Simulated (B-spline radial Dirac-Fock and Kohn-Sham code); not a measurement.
Neutral hassium. Method: Dirac partial waves in the static Dirac–Fock field with Furness–McCarthy exchange, no polarisation or absorption (computed with a B-spline radial atomic code).

Before looking at the plot, say what to expect. Its caption: Differential cross section for elastic electron scattering against angle at 5.51 keV and 26.4 keV, computed at the marked angles.

At 5.51 keV the cross section is 318 bohr²/sr at 0°, 0.032 at 90° and 0.15 at 180°, with minima near 80° and 130°; the integral is 5.41 bohr². At 26.4 keV the cross section is 524 bohr²/sr at 0°, 0.0022 at 90° and 0.0042 at 180°, with a minimum near 100°; the integral is 2.37 bohr².

Here it is:

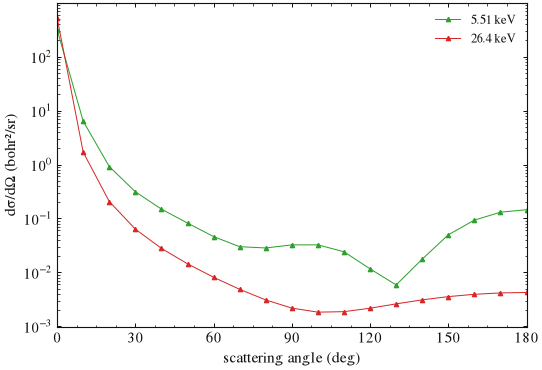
